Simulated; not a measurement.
# 64-atom supercell of zincblende CdSe

Wanted: energy, pressure and frontier levels of the defect-free cell (PBEsol, HSE06 and r²SCAN).

Program: an electronic-structure code, PAW, plane waves. These are calculated values, not measurements.

## Step 1: The starting cell

64 atoms (32 Cd, 32 Se); a = 12.160 Å, b = 12.160 Å, c = 12.160 Å, α = 90.00°, β = 90.00°, γ = 90.00°.

Plan of the steps: (2) PBEsol single point at the Γ point alone, on 1 × data-centre GPU with 8 threads; (3) HSE06 single point at the Γ point alone, on 1 × data-centre GPU with 8 threads; (4) r²SCAN single point at the Γ point alone, on 1 × data-centre GPU with 8 threads.

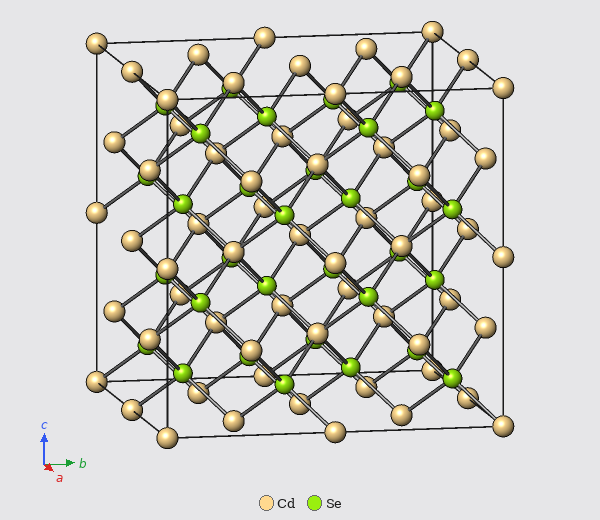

Start, viewed slightly off an axis; cadmium orange, selenium green. Atoms on faces are repeated.

## Step 2: PBEsol on the given atoms

in.yaml

```yaml
crystal:
  lattice:
    - [12.160000, 0.000000, 0.000000]
    - [0.000000, 12.160000, 0.000000]
    - [0.000000, 0.000000, 12.160000]
  atoms:
    - { symbol: Cd, position: [0.000000, 0.000000, 0.000000] }
    - { symbol: Cd, position: [0.000000, 0.000000, 0.500000] }
    - { symbol: Cd, position: [0.000000, 0.500000, 0.000000] }
    - { symbol: Cd, position: [0.000000, 0.500000, 0.500000] }
    - { symbol: Cd, position: [0.500000, 0.000000, 0.000000] }
    - { symbol: Cd, position: [0.500000, 0.000000, 0.500000] }
    - { symbol: Cd, position: [0.500000, 0.500000, 0.000000] }
    - { symbol: Cd, position: [0.500000, 0.500000, 0.500000] }
    - { symbol: Cd, position: [0.250000, 0.250000, 0.000000] }
    - { symbol: Cd, position: [0.250000, 0.250000, 0.500000] }
    - { symbol: Cd, position: [0.250000, 0.750000, 0.000000] }
    - { symbol: Cd, position: [0.250000, 0.750000, 0.500000] }
    - { symbol: Cd, position: [0.750000, 0.250000, 0.000000] }
    - { symbol: Cd, position: [0.750000, 0.250000, 0.500000] }
    - { symbol: Cd, position: [0.750000, 0.750000, 0.000000] }
    - { symbol: Cd, position: [0.750000, 0.750000, 0.500000] }
    - { symbol: Cd, position: [0.250000, 0.000000, 0.250000] }
    - { symbol: Cd, position: [0.250000, 0.000000, 0.750000] }
    - { symbol: Cd, position: [0.250000, 0.500000, 0.250000] }
    - { symbol: Cd, position: [0.250000, 0.500000, 0.750000] }
    - { symbol: Cd, position: [0.750000, 0.000000, 0.250000] }
    - { symbol: Cd, position: [0.750000, 0.000000, 0.750000] }
    - { symbol: Cd, position: [0.750000, 0.500000, 0.250000] }
    - { symbol: Cd, position: [0.750000, 0.500000, 0.750000] }
    - { symbol: Cd, position: [0.000000, 0.250000, 0.250000] }
    - { symbol: Cd, position: [0.000000, 0.250000, 0.750000] }
    - { symbol: Cd, position: [0.000000, 0.750000, 0.250000] }
    - { symbol: Cd, position: [0.000000, 0.750000, 0.750000] }
    - { symbol: Cd, position: [0.500000, 0.250000, 0.250000] }
    - { symbol: Cd, position: [0.500000, 0.250000, 0.750000] }
    - { symbol: Cd, position: [0.500000, 0.750000, 0.250000] }
    - { symbol: Cd, position: [0.500000, 0.750000, 0.750000] }
    - { symbol: Se, position: [0.125000, 0.125000, 0.125000] }
    - { symbol: Se, position: [0.125000, 0.125000, 0.625000] }
    - { symbol: Se, position: [0.125000, 0.625000, 0.125000] }
    - { symbol: Se, position: [0.125000, 0.625000, 0.625000] }
    - { symbol: Se, position: [0.625000, 0.125000, 0.125000] }
    - { symbol: Se, position: [0.625000, 0.125000, 0.625000] }
    - { symbol: Se, position: [0.625000, 0.625000, 0.125000] }
    - { symbol: Se, position: [0.625000, 0.625000, 0.625000] }
    - { symbol: Se, position: [0.375000, 0.375000, 0.125000] }
    - { symbol: Se, position: [0.375000, 0.375000, 0.625000] }
    - { symbol: Se, position: [0.375000, 0.875000, 0.125000] }
    - { symbol: Se, position: [0.375000, 0.875000, 0.625000] }
    - { symbol: Se, position: [0.875000, 0.375000, 0.125000] }
    - { symbol: Se, position: [0.875000, 0.375000, 0.625000] }
    - { symbol: Se, position: [0.875000, 0.875000, 0.125000] }
    - { symbol: Se, position: [0.875000, 0.875000, 0.625000] }
    - { symbol: Se, position: [0.375000, 0.125000, 0.375000] }
    - { symbol: Se, position: [0.375000, 0.125000, 0.875000] }
    - { symbol: Se, position: [0.375000, 0.625000, 0.375000] }
    - { symbol: Se, position: [0.375000, 0.625000, 0.875000] }
    - { symbol: Se, position: [0.875000, 0.125000, 0.375000] }
    - { symbol: Se, position: [0.875000, 0.125000, 0.875000] }
    - { symbol: Se, position: [0.875000, 0.625000, 0.375000] }
    - { symbol: Se, position: [0.875000, 0.625000, 0.875000] }
    - { symbol: Se, position: [0.125000, 0.375000, 0.375000] }
    - { symbol: Se, position: [0.125000, 0.375000, 0.875000] }
    - { symbol: Se, position: [0.125000, 0.875000, 0.375000] }
    - { symbol: Se, position: [0.125000, 0.875000, 0.875000] }
    - { symbol: Se, position: [0.625000, 0.375000, 0.375000] }
    - { symbol: Se, position: [0.625000, 0.375000, 0.875000] }
    - { symbol: Se, position: [0.625000, 0.875000, 0.375000] }
    - { symbol: Se, position: [0.625000, 0.875000, 0.875000] }
kpoints:
  mp_grid: { grid: [1, 1, 1] }
hamiltonian:
  xc: pbesol
scf:
  occupations: { method: fermi_dirac, width: 0.01 }
output:
  forces: true
  eigenvalues: true
  stress: true
  populations: true
  eigenstates: { kpoints: [[0, 0, 0]], e_range: [-6.0, 6.0], localisation: true }
```

From the report of the run (the log itself wasn't saved):

| item | value |
| --- | --- |
| plane waves | 35033 |
| k points | 1 |
| bands | 692 |
| electrons | 1152 |
| SCF iterations | 7 |
| free energy (eV) | -435499.1404 |
| E at zero smearing (eV) | -435499.1404 |
| Fermi energy (eV) | 7.631 |
| largest force (eV/Å) | 0.000 on atom 1 |
| pressure (GPa) | 0.22 |

Run time: 5.1 s. Hardware: 1 × data-centre GPU with 8 threads, shared host; peak host memory 2.8 GiB.

Top filled level 7.394 eV, lowest empty level 7.858 eV: 0.46 eV apart at the Γ point alone.

The states next to the gap (eigenstates.tsv), from the top filled level:

| level (eV) | spin | filling | atoms sharing it | main element | its share | largest atom |
| --- | --- | --- | --- | --- | --- | --- |
| 0.00 | both | 2.00 | 45.5 | Se | 0.82 | – |
| 0.00 | both | 2.00 | 45.5 | Se | 0.82 | – |
| 0.00 | both | 2.00 | 45.5 | Se | 0.82 | – |
| 0.46 | both | 0.00 | 58.7 | Cd | 0.65 | – |

## Step 3: Single point with HSE06

in.yaml, as its differences from that of step 2:

```diff
@@ -73,3 +73,3 @@
 hamiltonian:
-  xc: pbesol
+  xc: hse06
 scf:
@@ -79,3 +79,2 @@
   eigenvalues: true
-  stress: true
   populations: true
```

From the report of the run (the log itself wasn't saved):

| item | value |
| --- | --- |
| plane waves | 35033 |
| k points | 1 |
| bands | 692 |
| electrons | 1152 |
| SCF iterations | 16 |
| outer exchange loops | 2 |
| free energy (eV) | -439362.7548 |
| E at zero smearing (eV) | -439362.7548 |
| Fermi energy (eV) | 7.720 |
| largest force (eV/Å) | 0.000 on atom 1 |

It took 82 s on 1 × data-centre GPU with 8 threads, shared host; peak host memory 7 GiB.

At the Γ point alone the filled levels end at 6.928 eV and the empty ones begin at 8.500 eV, a spacing of 1.57 eV.

Frontier states and how far they spread:

| level (eV) | spin | filling | atoms sharing it | main element | its share | largest atom |
| --- | --- | --- | --- | --- | --- | --- |
| 0.00 | both | 2.00 | 45.0 | Se | 0.83 | – |
| 0.00 | both | 2.00 | 45.0 | Se | 0.83 | – |
| 0.00 | both | 2.00 | 45.0 | Se | 0.83 | – |
| 1.57 | both | 0.00 | 59.2 | Cd | 0.64 | – |

## Step 4: r²SCAN single point

in.yaml, as its differences from that of step 3:

```diff
@@ -73,3 +73,3 @@
 hamiltonian:
-  xc: hse06
+  xc: r2scan
 scf:
```

The log of this run was not kept. Its report gave:

| item | value |
| --- | --- |
| plane waves | 45769 |
| k points | 1 |
| bands | 692 |
| electrons | 1152 |
| SCF iterations | 8 |
| free energy (eV) | -439929.0560 |
| E at zero smearing (eV) | -439929.0560 |
| Fermi energy (eV) | 7.768 |
| largest force (eV/Å) | 0.000 on atom 1 |

Run time: 7.2 s. Hardware: 1 × data-centre GPU with 8 threads, shared host; peak host memory 4.5 GiB.

Top filled level 7.221 eV, lowest empty level 8.305 eV: 1.08 eV apart at the Γ point alone.

Frontier states and how far they spread:

| level (eV) | spin | filling | atoms sharing it | main element | its share | largest atom |
| --- | --- | --- | --- | --- | --- | --- |
| 0.00 | both | 2.00 | 45.5 | Se | 0.82 | – |
| 0.00 | both | 2.00 | 45.5 | Se | 0.82 | – |
| 0.00 | both | 2.00 | 45.5 | Se | 0.82 | – |
| 1.08 | both | 0.00 | 58.5 | Cd | 0.65 | – |

## Step 5: What came out

```
 level         time  top filled to lowest empty (eV)  energy (eV/atom)  pressure (GPa)
PBEsol  5.1 s (GPU)                             0.46        -6804.6741            0.22
 HSE06   82 s (GPU)                             1.57        -6865.0430               -
r²SCAN  7.2 s (GPU)                             1.08        -6873.8915               -
```

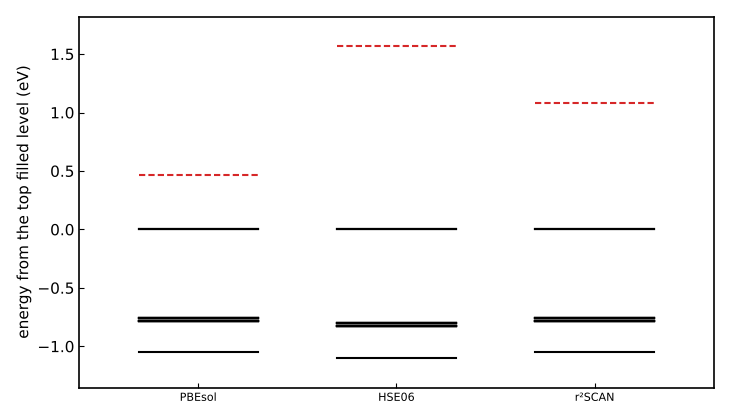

Levels near the gap by PBEsol, HSE06, r²SCAN: filled black, empty red and dashed.

At the same k points, PBEsol gives a spacing 1.11 eV smaller and r²SCAN gives a spacing 0.49 eV smaller than the 1.57 eV of HSE06. The HSE06 single point took about 16 times as long as the PBEsol one on the same kind of device. No spin–orbit coupling is included; with elements this heavy it would shift the edges. With one k point the spacing samples only the states that fold onto it, so it can exceed the gap over the zone.
